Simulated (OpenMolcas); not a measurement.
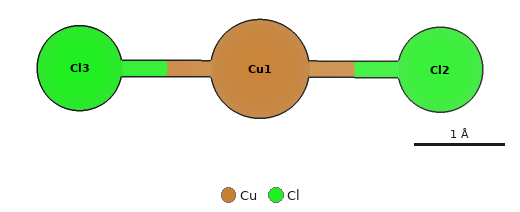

Fig. 1: The structure (ball-and-stick view, seen on its broad side; atoms are numbered from 1 in the order of the input). Sticks mark near contacts. Bond lengths as drawn: Cl–Cu 2.03 Å.

# Run report: CuCl2, excited-state calculation

CuCl2, multiplicity 2, SMILES [Cl][Cu][Cl], computed with CASPT2/ANO-RCC-VDZP, DKH2 (OpenMolcas 26.06).

The run did not end well. The geometry comes from this level: GFN2-xTB.

Input file
```
&GATEWAY
  Coord
  3
  angstrom
  Cu      -0.000180      -0.000100      -0.000330
  Cl      -0.015280      -0.019280       2.034520
  Cl       0.015460       0.019390      -2.034190
  Basis = ANO-RCC-VDZP
  Group = NoSym

&SEWARD

&RASSCF
  FileOrb = $CurrDir/step2.RasOrb
  Spin = 2
  Nactel = 13 0 0
  Inactive = 25
  Ras2 = 7
  CIRoot = 7 7 1
  OrbListing = Nothing

&CASPT2
  Multistate = all
```

Run as:
```bash
export MOLCAS_MEM=2
pymolcas step10.input > step10.log
```

The program's output
```
--- Start Module: gateway ---

                                              &GATEWAY

                       available to each process: 2.0 MB of memory, 1 thread

---------------------------------------------------------------------------------------------
  Nr.	 Label		Type		Offset		Length	   Atime	  Address
---------------------------------------------------------------------------------------------
  1	FILETABL    	CHAR	-45453174493784	       26929           5	[0x55555923f0b0]
  2	DBSC        	CHAR	    -436994808	     1456001          58	[0x7eac2369c010]
---------------------------------------------------------------------------------------------
Maximal available memory for Molcas = 517070
 ?mma_allo_?D: error: out-of-memory
 label: Shells
  available (kB):          517
  required  (kB):          792

--- Stop Module: gateway /rc=-6 ---

.########################.
.# Non-zero return code #.
.########################.

    Timing: Wall=0.05 User=0.02 System=0.02
```

What the run reported

- outcome: ended with an error
- hardware: 1 thread of Intel Xeon @ 2.80GHz (Skylake/Cascade Lake), 24 GiB of memory available, shared host
- peak memory: 0.086 GiB

Some settings of this run were drawn to be unusual or wrong (mem set to 2 (from default)). The run ended with an error.

Run time: the OpenMolcas run behind this (3 atoms in its input) lasted 0.26 s of wall time on one thread of Intel Xeon at 2.8 GHz (Skylake/Cascade Lake). The machine was shared, so the time is rough.
